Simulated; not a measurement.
# One crystal, many levels of theory: MoTe2/MoTe2/MoTe2 (multilayer of trigonal-prismatic sheets)

Aim: the gap of MoTe2/MoTe2/MoTe2 (multilayer of trigonal-prismatic sheets) at several levels of theory on one structure, with the time that each takes.

Calculated with an electronic-structure code; density functionals, hybrids and G0W0, plane waves, PAW.

**1. Set-up**

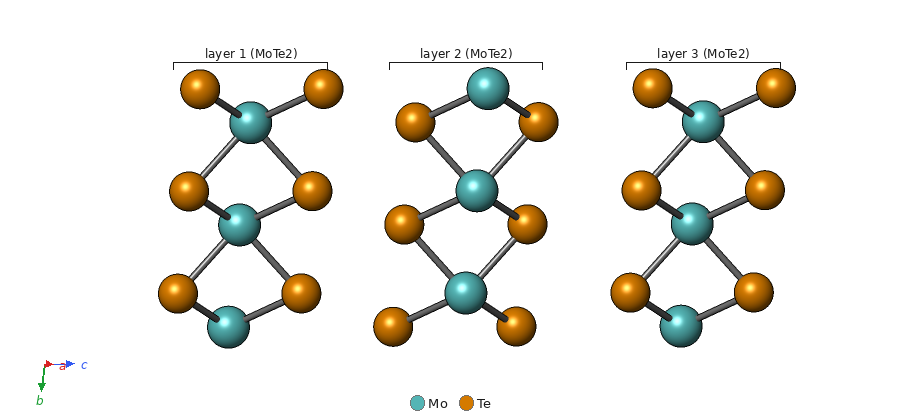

The cell as given, from the side, with the c axis across the page (molybdenum teal, tellurium orange). 1×3×1 cells are drawn.

The cell holds 9 atoms: 3 Mo and 6 Te. Its edges and angles: a = 3.437 Å, b = 3.437 Å, c = 57.100 Å, α = 90.0°, β = 90.0°, γ = 120.0°. Regions: layer 1 (MoTe2), 3 atoms (1 Mo and 2 Te); layer 2 (MoTe2), 3 atoms (1 Mo and 2 Te); layer 3 (MoTe2), 3 atoms (1 Mo and 2 Te). Vacuum lies along c.

As a file:

```cif
data_structure
_symmetry_space_group_name_H-M 'P 1'
_symmetry_Int_Tables_number 1
_cell_length_a 3.4375
_cell_length_b 3.4375
_cell_length_c 57.1000
_cell_angle_alpha 90.000
_cell_angle_beta 90.000
_cell_angle_gamma 120.000
_cell_volume 584.31
loop_
_atom_site_label
_atom_site_type_symbol
_atom_site_fract_x
_atom_site_fract_y
_atom_site_fract_z
_atom_site_occupancy
Mo1 Mo 0.33333 0.66667 0.38327 1
Te2 Te 0.66667 0.33333 0.41512 1
Te3 Te 0.66667 0.33333 0.35149 1
Mo4 Mo 0.66667 0.33333 0.50000 1
Te5 Te 0.33333 0.66667 0.53177 1
Te6 Te 0.33333 0.66667 0.46823 1
Mo7 Mo 0.33333 0.66667 0.61673 1
Te8 Te 0.66667 0.33333 0.64851 1
Te9 Te 0.66667 0.33333 0.58488 1
```

The structure was relaxed with PBEsol-D3(BJ). At the settings of the band run the largest force is still 0.12 eV/Å. The runs that relaxed it are not among those shown. Spin-orbit coupling is left out unless a step names it. The default PAW set here is soft_2. Its files were made with PBE. The Coulomb interaction is cut off across the vacuum.

**2. PBEsol on the 6×6×1 mesh**

Levels along a band path and on the mesh show where this functional puts the band edges.

This step: DFT, PBEsol, plane waves, PAW.

The input, input.yaml:

```yaml
crystal:
  lattice:
    - [3.4374752561, 0.0, 0.0]
    - [-1.7187376281, 2.9769408967, 0.0]
    - [0.0, 0.0, 57.1]
  atoms:
    - { symbol: Mo, position: [0.3333333333, 0.6666666667, 0.3832689215] }
    - { symbol: Te, position: [0.6666666667, 0.3333333333, 0.4151172609] }
    - { symbol: Te, position: [0.6666666667, 0.3333333333, 0.3514869181] }
    - { symbol: Mo, position: [0.6666666667, 0.3333333333, 0.5] }
    - { symbol: Te, position: [0.3333333333, 0.6666666667, 0.5317733712] }
    - { symbol: Te, position: [0.3333333333, 0.6666666667, 0.4682266288] }
    - { symbol: Mo, position: [0.3333333333, 0.6666666667, 0.6167310785] }
    - { symbol: Te, position: [0.6666666667, 0.3333333333, 0.6485130819] }
    - { symbol: Te, position: [0.6666666667, 0.3333333333, 0.5848827391] }
  periodic: [true, true, false]
kpoints:
  mp_grid: { grid: [6, 6, 1] }
  band_path:
    path:
      - [0, 0, 0]
      - [0.5, 0, 0]
      - [0.3333333333333, 0.3333333333333, 0]
      - [0, 0, 0]
    npoints: 10
hamiltonian:
  xc: pbesol
scf:
  occupations: { method: fermi_dirac, width: 0.02 }
  n_extra_bands: 7
output:
  eigenvalues: true
  forces: true
  stress: true
  write_density: true
  write_potential: true
  elf: true
  volumetric_format: npy
```

Launch:

```bash
$ dft run input.yaml --threads 3 --pin off --max-ram 92160MiB --backend cuda --events-out ev --progress --plain --runs-dir out --devices 1 --max-vram 13GiB
```

Numbers of over 12 decimals in the logs are rounded to 6 here.

The log of the run:

```text
scf.n_extra_bands = 7 over 69 filled bands (N_el = 138.0): the run solves 76 bands
GPUs: using 1 of 1 available (devices: 1).
Engine: dft, x86_64-unknown-linux-gnu
Pseudopotentials: kind: paw
Pseudopotential: Mo, paw, valence charge 14, recommended cutoff 420 eV (normal), Mo.paw
Pseudopotential: Te, paw, valence charge 16, recommended cutoff 420 eV (normal), Te.paw
Functional definition: PBEsol
  exchange = pbesol_x
  correlation = pbesol_c
device memory: the entry about to start is reckoned to put 6.7 GiB on a device that reports 39.3 GiB free (of which the cap on the GPU budget leaves the run 13.0 GiB)
GPU FFT provider: cuFFT
GPU libraries: cuBLAS 13.8.2, cuFFT 12.4.0, cuSOLVER 12.3.4
Crystal: 9 atoms, lattice volume = 584.313 Å³
Basis set: ecut = 420 eV, 11351 PW (Γ), exchange–correlation on 48×48×768 points (8 copies of the dense FFT grid, shifted against one another)
Bands: 76, of which v1, the nominal top of the filled ones, is band 69 counted from 1 (68 counted from 0)
Symmetry: 12 space group operations
Space group: P-6m2 (ITA 187), of the structure as read, at distance tolerance 8.4e-5 Å
k-points: 7 of 36 (time reversal used)
Non-local potential: Mo, projectors of the file, l = 0: 3, l = 1: 2, l = 2: 2, l = 3: 1
Non-local potential: Te, projectors of the file, l = 0: 2, l = 1: 2, l = 2: 2, l = 3: 2
PAW form: soft (Blöchl's): semilocal exchange-correlation on the pseudo side does not see the compensation charge
PAW frozen core: Mo, regenerated for the run's functional, and the local potential with it (the file was generated under x = pbe(κ = 0.804, μ = 0.219515), c = pbe(β = 0.066725))
PAW frozen core: Te, regenerated for the run's functional, and the local potential with it (the file was generated under x = pbe(κ = 0.804, μ = 0.219515), c = pbe(β = 0.066725))
PAW one-centre angular grid: Mo, 590 points (default); XC on 64 Gauss nodes
PAW one-centre angular grid: Te, 590 points (default); XC on 64 Gauss nodes
Initial density: superposition of atomic densities (neutral atoms: chi_scale 0, normalization atom), corrected by the library's trained network
Initial wavefunctions: pseudopotential atomic-orbital guess
GPU buffer pool allocated for 221184 grid points (all kernels)
GPU transforms: local potential and band sums: pruned to the plane-wave sphere, on 24×24×384
Functional: x = pbesol(κ = 0.804, μ = 0.123457), c = pbesol(β = 0.046)
SCF iter   1: F=—  HF=-56103.866554 eV  |F-HF|=—  |Δ(HF+E_count)|=         —  Δρ=3.73e-3  dr2=1.71e-1  ethr=1.77e-3  ⟨swp⟩=11.7  Hψ=3114  notcnv=0
preconditioner: auto → Resta (q_TF=auto, 2.145 Å⁻¹)  ε∞=4.1  [insulator: Δε(μ)=0.624 eV  Ē_g=6.460 eV  σ=0.020 eV  W_gap=1.00  n_scr=80 (ndim 8)  ℏωp=11.3 eV  f_vac=0.636  D(μ)=0.00/eV (n_scr^D=0)  ε∞_Penn≈4.1  vacuum switching on, ρ_ref=3.0e-3 e/Å³]
SCF iter   2: F=—  HF=-56103.864047 eV  |F-HF|=—  |Δ(HF+E_count)|=   2.51e-3  Δρ=2.36e-3  dr2=2.07e-1  ethr=1.24e-4  ⟨swp⟩=4.6  Hψ=1146  notcnv=0  defer=14
SCF iter   3: F=—  HF=-56103.853032 eV  |F-HF|=—  |Δ(HF+E_count)|=   1.10e-2  Δρ=1.31e-3  dr2=1.26e-2  ethr=1.24e-4  ⟨swp⟩=4.6  Hψ=901  notcnv=0  defer=13
SCF iter   4: F=—  HF=-56103.855068 eV  |F-HF|=—  |Δ(HF+E_count)|=   2.04e-3  Δρ=8.40e-4  dr2=1.34e-2  ethr=9.12e-6  ⟨swp⟩=3.6  Hψ=938  notcnv=0  defer=11
SCF iter   5: F=—  HF=-56103.854359 eV  |F-HF|=—  |Δ(HF+E_count)|=   7.09e-4  Δρ=1.45e-4  dr2=1.58e-4  ethr=9.12e-6  ⟨swp⟩=3.1  Hψ=804  notcnv=0  defer=11
SCF iter   6: F=—  HF=-56103.853757 eV  |F-HF|=—  |Δ(HF+E_count)|=   6.02e-4  Δρ=4.47e-5  dr2=7.22e-5  ethr=1.15e-7  ⟨swp⟩=4.1  Hψ=1145  notcnv=0  defer=11
SCF iter   7: F=—  HF=-56103.854911 eV  |F-HF|=—  |Δ(HF+E_count)|=   1.15e-3  Δρ=4.63e-5  dr2=4.13e-5  ethr=5.23e-8  ⟨swp⟩=2.9  Hψ=745  notcnv=0  defer=11
SCF iter   8: F=—  HF=-56103.854908 eV  |F-HF|=—  |Δ(HF+E_count)|=   2.84e-6  Δρ=1.38e-5  dr2=2.28e-6  ethr=2.99e-8  ⟨swp⟩=2.7  Hψ=709  notcnv=0  defer=11
SCF iter   9: F=—  HF=-56103.854909 eV  |F-HF|=—  |Δ(HF+E_count)|=   1.18e-6  Δρ=5.34e-6  dr2=3.27e-7  ethr=1.65e-9  ⟨swp⟩=3.0  Hψ=1091  notcnv=0  defer=11
SCF iter  10: F=-56103.854910 eV  HF=-56103.854910 eV  |F-HF|=2.31e-8  |Δ(HF+E_count)|=   1.21e-7  Δρ=1.45e-6  dr2=3.05e-8  ethr=7.25e-11  ⟨swp⟩=25.6  Hψ=6125  notcnv=0
SCF 1 converged in 10 iterations: F = -56103.854910 eV  dr2 = 3.05e-8
[...]
device memory: the entry about to start is reckoned to put 4.8 GiB on a device that reports 40.4 GiB free (of which the cap on the GPU budget leaves the run 13.0 GiB)
NSCF: frozen V_eff on 31 k-points
WARN: The output density's exchange-correlation potential varies sharply where the density is thin. Do not read a vacuum level from v_tot or v_xc, or from such a field of the output density. On a cell that repeats whose density bears no net charge and no dipole along the vacuum's axis use v_es (v_loc + v_h of the components); under efield.dipole_correction with no amplitude use v_es + v_field, which holds any externa [...]
SCF converged after 10 iterations
Free energy (F): -56103.854910 eV
Harris-Foulkes:  -56103.854910 eV  (|F-HF|=2.31e-8)
Internal energy: -56103.854910 eV  (E = F + TS)
E sigma→0 (E₀):  -56103.854910 eV
Fermi energy:    -4.254376 eV
--- Per-component energies (eV) ---
  E_band       = -4089.592300
  E_kinetic    = 2424.916647
  E_local      = -1312230.116423  (includes V_loc(G=0)·N_el)
  E_nonlocal   = -1408.321592
  E_hartree    = 655582.882080
  E_xc         = -1294.709509
  E_vxc        = -1320.123049  (∫ρ·V_xc dr)
  E_paw        = -36943.348010  (= ΣΔE_a)
  E_vpaw       = -2721.598524  (= ΣTr[D̂ρ^β])
  E_aug_tail   = -0.000976  (compensation charges beyond the density's cutoff)
  E_ewald      = 637761.966084
  E_core_change = 2.876789  (= ΣΔE_core)
  E_smearing   = -0.000000  (= −TS)
  E_closure    = 0.000000  (closes the sum)
  Σ components = -56103.854910   (vs F -56103.854910, Δ=0.00e0)
--- Forces (eV/Å), atoms counted from 1 ---
  atom   1  Mo     0.00000000    -0.00000000    -0.08983025
  atom   2  Te    -0.00000000     0.00000000    -0.04542590
  atom   3  Te     0.00000000     0.00000000    -0.11925093
  atom   4  Mo     0.00000000     0.00000000     0.00000000
  atom   5  Te     0.00000000    -0.00000000    -0.00873451
  atom   6  Te     0.00000000    -0.00000000     0.00873451
  atom   7  Mo     0.00000000    -0.00000000     0.08983025
  atom   8  Te     0.00000000     0.00000000     0.11925093
  atom   9  Te    -0.00000000     0.00000000     0.04542590
  max |Σ_I F_I| component: 3.24e-17 eV/Å
--- 2D stress c σ (N/m, compression-positive) ---
        7.268877       0.000000       0.000000
        0.000000       7.268877       0.000000
        0.000000       0.000000       0.000000
  P = ½ c Tr σ = 7.2689 N/m
--- Band table (eV; the first three rows and the last of 7) ---
  k-point 0: bands = [... 65 lower, -5.6292, -5.6292, -4.5810, -4.5786, -1.6277 (-1.6277°), -1.6277 (-1.6277°), -1.5624, -1.5624, ... 3 higher]
  k-point 1: bands = [... 65 lower, -5.6734, -5.6705, -5.1186, -4.9525, -2.7746, -2.6994, -2.5626, -2.4590, ... 3 higher]
  k-point 2: bands = [... 65 lower, -5.8669, -5.4908, -5.3667, -5.2872, -3.5182, -3.3235, -3.1230, -3.0439, ... 3 higher]
  k-point 6: bands = [... 65 lower, -6.6085, -5.0937, -4.9474, -4.7794, -3.6869, -3.5529, -3.5521, -3.5396, ... 3 higher]
  ° read free of the cell's end (the report's vacuum.weakly_bound_levels)
```

Run time: 8.1 s. Hardware: 1 × NVIDIA H100 80GB HBM3 (shared by 6 runs) with 3 threads of AMD EPYC 7R13 (Zen 3), shared host; peak memory 1.2 GiB; 9.9 s of CPU time.

The column dr2 measures how far the density is from self-consistency, as an energy; F and HF (Harris–Foulkes) agree once it is small.

Numbers from this step:

- filled bands: 69
- gap: 0.5305 eV
- valence top at: k = (0.033, 0.033, 0.000)
- conduction bottom at: k = (0.200, 0.200, 0.000)
- least direct gap: 1.092 eV
- cell height: 57.10 Å
- thickness between outer atoms: 16.96 Å
- ionisation potential (top face): 4.555 eV
- electron affinity (top face): 4.024 eV

Over mesh and path the gap is 0.530 eV, from k = (0.033, 0.033, 0.000) to k = (0.200, 0.200, 0.000). The least direct gap found is 1.092 eV, at k = (0.333, 0.333, 0.000). The program's warnings for this run: xc potential rough in thin density.

**3. PBEsol+SOC on the 6×6×1 mesh**

This run has two-component orbitals with spin-orbit coupling.

This step: DFT, PBEsol with spin-orbit coupling, plane waves, PAW.

input.yaml, the sections that differ from step 2:

```yaml
kpoints:
  mp_grid: { grid: [6, 6, 1] }
  band_path:
    path:
      - [0.0, 0.0, 0.0]
      - [0.5, 0.0, 0.0]
      - [0.3333333333, 0.3333333333, 0.0]
      - [0.0333333333, 0.0333333333, 0.0]
      - [0.2, 0.2, 0.0]
    npoints: 1
scf:
  occupations: { method: fermi_dirac, width: 0.02 }
  n_extra_bands: 14
magnetization:
  noncollinear: true
  spin_orbit: true
output:
  eigenvalues: true
  forces: true
  stress: true
# crystal, hamiltonian: as in step 2
```

The log of the run:

```text
[...]
GPUs: using 1 of 1 available (devices: 1).
[...]
non-collinear run that drives no moment, with spin-orbit: no starting moment large enough to seed its density (crystal.atoms[].spin), no starting occupations that ask for one, no magnetisation constraint and no magnetic field, so the semilocal B_xc is pinned to zero
[...]
GPU FFT provider: cuFFT
GPU libraries: cuBLAS 13.8.2, cuFFT 12.4.0, cuSOLVER 12.3.4
Crystal: 9 atoms, lattice volume = 584.313 Å³
Basis set: ecut = 420 eV, 11351 PW (Γ), exchange–correlation on 48×48×768 points (8 copies of the dense FFT grid, shifted against one another)
Bands: 152, of which v1, the nominal top of the filled ones, is band 138 counted from 1 (137 counted from 0)
Symmetry: 12 space group operations + 12 with time reversal
[...]
k-points: 7 of 36 (time reversal used)
[...]
atom   7  Mo     0.00000000    -0.00000000     0.09021396
  atom   8  Te    -0.00000000     0.00000000     0.13131094
  atom   9  Te    -0.00000000     0.00000000     0.03391218
  max |Σ_I F_I| component: 2.78e-17 eV/Å
--- 2D stress c σ (N/m, compression-positive) ---
        7.403033       0.000000       0.000000
       -0.000000       7.403033       0.000000
        0.000000       0.000000       0.000000
  P = ½ c Tr σ = 7.4030 N/m
--- Band table (eV; the first three rows and the last of 7) ---
  k-point 0: bands = [... 134 lower, -4.5866, -4.5866, -4.5505, -4.5505, -1.9608 (-1.9608°), -1.9608 (-1.9608°), -1.8910 (-1.8910°), -1.8910 (-1.8910°), ... 10 higher]
  k-point 1: bands = [... 134 lower, -5.0794, -5.0794, -4.9390, -4.9390, -2.7972, -2.7972, -2.7235, -2.7235, ... 10 higher]
  k-point 2: bands = [... 134 lower, -5.3260, -5.3260, -5.2502, -5.2502, -3.4935, -3.4935, -3.3054, -3.3054, ... 10 higher]
  k-point 6: bands = [... 134 lower, -5.0261, -4.8283, -4.7486, -4.7074, -3.6903, -3.6786, -3.5586, -3.5582, ... 10 higher]
  ° read free of the cell's end (the report's vacuum.weakly_bound_levels)
[key lines of the parts left out:]
SCF converged after 13 iterations
Magnetization: |M| = 0.0000 μB,  M = (+0.0000, +0.0000, +0.0000) μB
Free energy (F): -56123.186958 eV
Fermi energy:    -4.232501 eV
```

Run time: 13 s. Hardware: 1 × NVIDIA H100 80GB HBM3 (shared by 6 runs) with 3 threads; peak memory 1.4 GiB; 14 s of CPU time.

Numbers from this step:

| Property | Result |
| --- | --- |
| gap | 0.5466 eV |
| valence top at | Γ |
| conduction bottom at | k = (0.200, 0.200, 0.000) |
| least direct gap | 1.017 eV |
| cell height | 57.10 Å |
| thickness between outer atoms | 16.96 Å |
| ionisation potential (top face) | 4.550 eV |
| electron affinity (top face) | 4.004 eV |

Over mesh and listed points the gap is 0.547 eV, from k = Γ to k = (0.200, 0.200, 0.000). The least direct gap found is 1.017 eV, at k = (0.333, 0.333, 0.000). PBEsol+SOC against PBEsol: 0.547 − 0.530 = +0.017 eV. Mesh, set of files and cutoff are the same, but the valence top lies at another k point, so this need not be the shift of one pair of states. The spin-orbit run sees mesh and listed points alone, so its gap is an upper bound: the coupling can move an edge off these points, the more so as this crystal has no centre of inversion, and the change over the zone, its sign included where it is small, is not known.

**4. HSE06 on the 6×6×1 mesh**

HSE06 mixes in a quarter of exact exchange at short range.

This step: DFT, HSE06, plane waves, PAW.

input.yaml, as its differences from that of step 3:

```diff
@@ -27,12 +27,7 @@
 hamiltonian:
-  xc: pbesol
+  xc: hse06
 scf:
-  occupations: { method: fermi_dirac, width: 0.02 }
-  n_extra_bands: 14
-magnetization:
-  noncollinear: true
-  spin_orbit: true
+  occupations: { method: fixed }
+  n_extra_bands: 7
 output:
   eigenvalues: true
-  forces: true
-  stress: true
```

The log of the run:

```text
[...]
GPUs: using 1 of 1 available (devices: 1).
[...]
davidson cushion auto → on  (no smearing: the cushion is to keep the highest requested band from converging to the state above it; pin scf.eigensolver.cushion to override)
[...]
GPU FFT provider: cuFFT
GPU libraries: cuBLAS 13.8.2, cuFFT 12.4.0, cuSOLVER 12.3.4
Crystal: 9 atoms, lattice volume = 584.313 Å³
Basis set: ecut = 420 eV, 11351 PW (Γ)
[...]
k-point 0: bands = [... 65 lower, -6.0079, -6.0079, -4.8557, -4.8039, -1.2871, -1.2871, -1.2163, -1.2163, ... 3 higher]
  k-point 1: bands = [... 65 lower, -6.0696, -6.0612, -5.4193, -5.2717, -2.4821, -2.4045, -2.2629, -2.1262, ... 3 higher]
  k-point 2: bands = [... 65 lower, -6.2736, -5.8861, -5.7504, -5.6578, -3.2804, -3.0698, -2.9052, -2.7719, ... 3 higher]
  k-point 6: bands = [... 65 lower, -7.1610, -5.3554, -5.1946, -5.0157, -3.4982, -3.3355, -3.3288, -3.3153, ... 3 higher]
  the weakly bound empty levels are not read free of the cell's end (exact_exchange)
[key lines of the parts left out:]
Free energy (F): -56782.386569 eV
Fermi energy:    -4.803945 eV
```

Run time: 97 s. Hardware: 1 × NVIDIA H100 80GB HBM3 (shared by 6 runs) with 3 threads; peak memory 2.6 GiB.

Numbers from this step:

```yaml
gap: 0.9315 eV
valence_top_at: Γ
conduction_bottom_at: k = (0.200, 0.200, 0.000)
least_direct_gap: 1.517 eV
ionisation_potential_top_face: 4.804 eV
electron_affinity_top_face: 3.872 eV
exact_exchange_fraction: 0.25
```

Over mesh and listed points the gap is 0.931 eV, from k = Γ to k = (0.200, 0.200, 0.000). The least direct gap found is 1.517 eV, at k = (0.333, 0.333, 0.000). On the 6×6×1 mesh alone the same run gives 1.063 eV, so that mesh misses an edge of HSE06: 1.063 − 0.931 = +0.132 eV. HSE06 against PBEsol: 0.931 − 0.530 = +0.401 eV. Mesh, set of files and cutoff are the same, but the valence top lies at another k point, so this need not be the shift of one pair of states.

[end of part 1 of 2]

[Paths, hosts, dates, memory and timing lines, banners, echoed tables and standing remarks are left out of the program output.]

[Logs are printed without paths, hosts, clocks, repeated set-up lines and the standing remarks that a program may print on its own settings, such as how far it seeks lower states.]

[Runs of the session that timed out or met a known fault of the program may be left out.]

[Cells called generated may have been cut or substituted from an entry of the Crystallography Open Database or the Materials Project.]

[Hosts, paths, dates, database ids (printed as entryN), source tags and the programs' standing remarks are cut or masked in the printed files.]
